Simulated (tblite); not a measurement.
## C2H3F3O (charge +1): frequency calculation

C2H3F3O, charge +1, multiplicity 2, SMILES [OH+]CC(F)(F)F, computed with GFN2-xTB harmonic vibrations, gas phase (tblite 0.8.0).

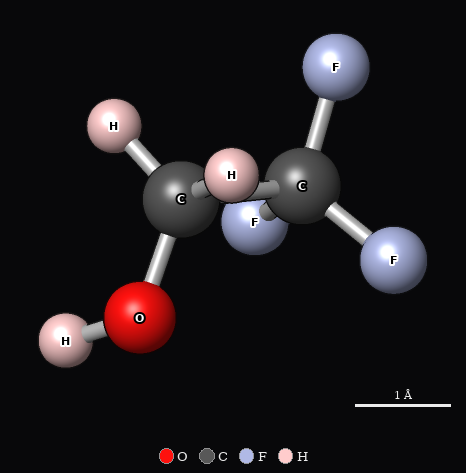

Fig. 1: The structure as given in the input (ball-and-stick view, seen at a tilt). Bond lengths as drawn: C–C 1.70 Å, C–F 1.30 to 1.31 Å, C–H 1.10 to 1.11 Å, C–O 1.32 Å and H–O 0.98 Å.

Summary:

```tsv
quantity	value
outcome	converged
total energy	−639.1071 eV
zero-point energy	32.5980 kcal/mol
hardware	1 CPU thread, shared host
peak memory	0.39 GiB
```

The input:
```
{"job": {"kind": "ir", "xc": "GFN2-xTB", "basis": "xTB"}, "charge": 1, "multiplicity": 2}
O     -0.289414     1.111802     1.048362
C      0.538880     0.394894     0.313632
C     -0.308041    -0.831529    -0.502563
F     -1.188707    -0.209953    -1.242520
F      0.558377    -1.476830    -1.226640
F     -0.874834    -1.591945     0.383471
H     -0.637462     1.949123     0.672808
H      1.190427    -0.221926     0.962312
H      1.063135     0.905140    -0.509715
```

The first line tells a small driver script what to run in tblite; the rest is the geometry in Å.

Command:
```bash
OMP_NUM_THREADS=1 python <driver script> task.json out
```

What the program printed:
```
mode    cm-1     km/mol
  1      90.4      7.14
  2     202.4      2.68
  3     290.1      1.49
  4     335.9      7.58
  5     385.8    252.21
  6     470.9     22.13
  7     475.9     40.73
  8     543.7     14.61
  9     642.1     89.54
 10     904.2     31.54
 11     961.3    160.67
 12    1070.1    132.33
 13    1175.2    145.44
 14    1195.1    139.22
 15    1216.5     92.74
 16    1229.9    142.67
 17    1271.7    208.11
 18    1377.1      4.54
 19    2819.4     95.42
 20    2888.6     20.14
 21    3256.2    269.49
ZPE 136.390  H(298)-E 155.430  G(298)-E 56.146 kJ/mol  S 333.00 J/(mol K)
```

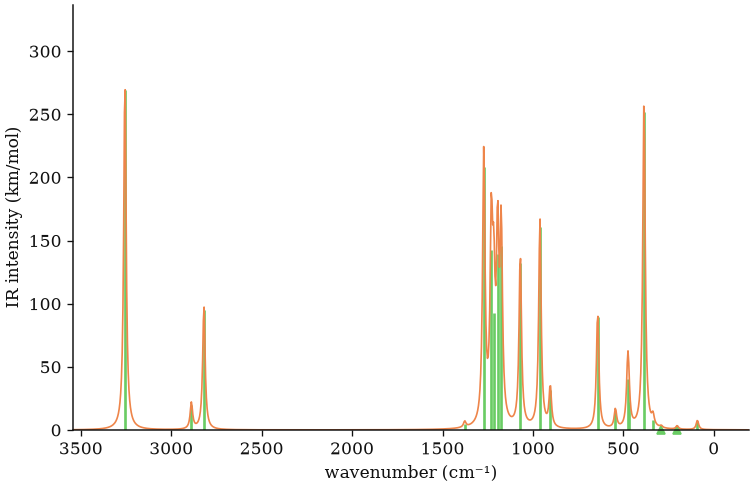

Fig. 2: Harmonic infrared spectrum, unscaled: sticks (degenerate modes added up, dark ones marked on the axis) with a Lorentzian envelope of 16 cm⁻¹ full width, scaled to the tallest stick. 21 modes from 90 to 3256 cm⁻¹, none imaginary. The strongest line is at 3256 cm⁻¹ (269 km/mol).

Run time: the GFN2-xTB harmonic vibrations run behind this (9 atoms in its input) took 0.17 s of wall time on one thread of Arm Neoverse V1. The machine was shared with other jobs, which can slow a run.
